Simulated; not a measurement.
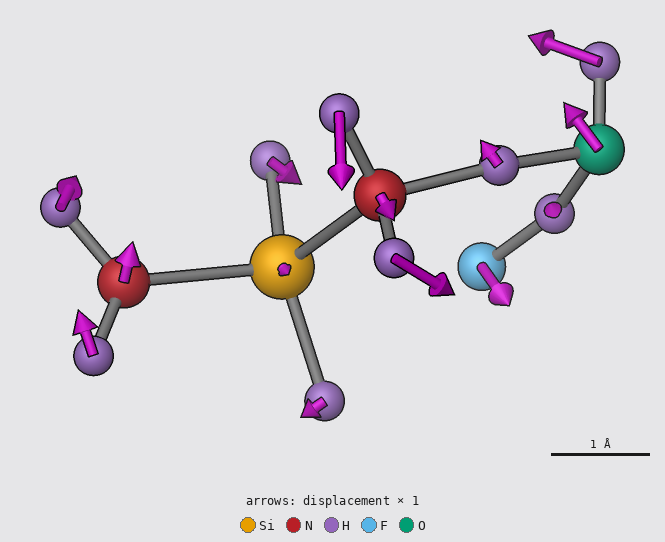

This is a constrained relaxation of SiN2H9OF. The starting structure is drawn; purple arrows show the displacements, at their true length. The two geometries are superimposed by the best rigid fit.

The picture is a ball-and-stick view, seen from a free direction.

The reaction that was planned forms Si1–F7, H6–O9, N2–H8 and breaks Si1–N2, H6–F7, H8–O9 (atoms numbered from 1 in input order).

Computed with RKS PBE0-D4/def2-SVP.

Input file:
```yaml
crystal:
  periodic: [false, false, false]
  atoms:
    - {symbol: Si, position_ang: [-0.456300, -0.483200, -0.746000]}
    - {symbol: N, position_ang: [0.164800, -0.186400, 0.954900]}
    - {symbol: H, position_ang: [0.627300, -1.173700, -1.410700]}
    - {symbol: H, position_ang: [-1.242200, 0.706300, -1.017400]}
    - {symbol: N, position_ang: [-1.680300, -1.700400, -0.671300]}
    - {symbol: H, position_ang: [1.553600, 1.576600, -0.371300]}
    - {symbol: F, position_ang: [1.125200, 1.209500, -1.396100]}
    - {symbol: H, position_ang: [0.984700, 0.863400, 0.985900]}
    - {symbol: O, position_ang: [1.698500, 1.786100, 0.800000]}
    - {symbol: H, position_ang: [-0.583100, -0.023300, 1.615900]}
    - {symbol: H, position_ang: [0.713700, -0.962200, 1.299800]}
    - {symbol: H, position_ang: [-2.625700, -1.515800, -0.386500]}
    - {symbol: H, position_ang: [-1.474800, -2.682600, -0.626800]}
    - {symbol: H, position_ang: [1.194600, 2.585700, 0.969600]}
basis:
  gaussian: {orbitals: def2-SVP}
hamiltonian: {xc: pbe0, dispersion: d4}
relax: {f_tol: 0.04, max_steps: 150, escape_saddle: false, constraints: [{distance: [0, 6]}, {distance: [5, 8]}, {distance: [1, 7]}, {distance: [0, 1]}, {distance: [5, 6]}, {distance: [7, 8]}]}
```

Command:
```bash
dft run in.yaml --threads 8 --pin off --events-out ev --progress --plain --max-ram 19148MiB
```

Question: What happened in the run?

Answer: After 15 accepted moves (18 points after the start) the energy has fallen by 14.0 kJ/mol. The largest force component left free by the constraints goes from 0.52 to 0.025 eV/Å. The line search rejected the trial steps at points 6, 13, 14 of the run, counted from 0. The largest move after the best rigid fit is that of H10, 0.96 Å. Largest moves by element: H 0.96 Å, F 0.77 Å, O 0.64 Å, N 0.45 Å, Si 0.14 Å. Among the contacts that change: Si1–H3 1.447 → 1.482 Å, Si1–N5 1.728 → 1.744 Å, N2–H10 1.011 → 1.020 Å, N5–H12 1.004 → 1.013 Å. Among the angles between lasting bonds that change: H3–Si1–H4 135.3° → 121.3°, N2–H8–O9 169.6° → 158.5°, H8–N2–H10 108.2° → 118.5°. Among other motions, groups turn about Si1–N2 by about 50°. Cost: 24 s on 8 threads of Arm Neoverse V2, with other jobs on the host.
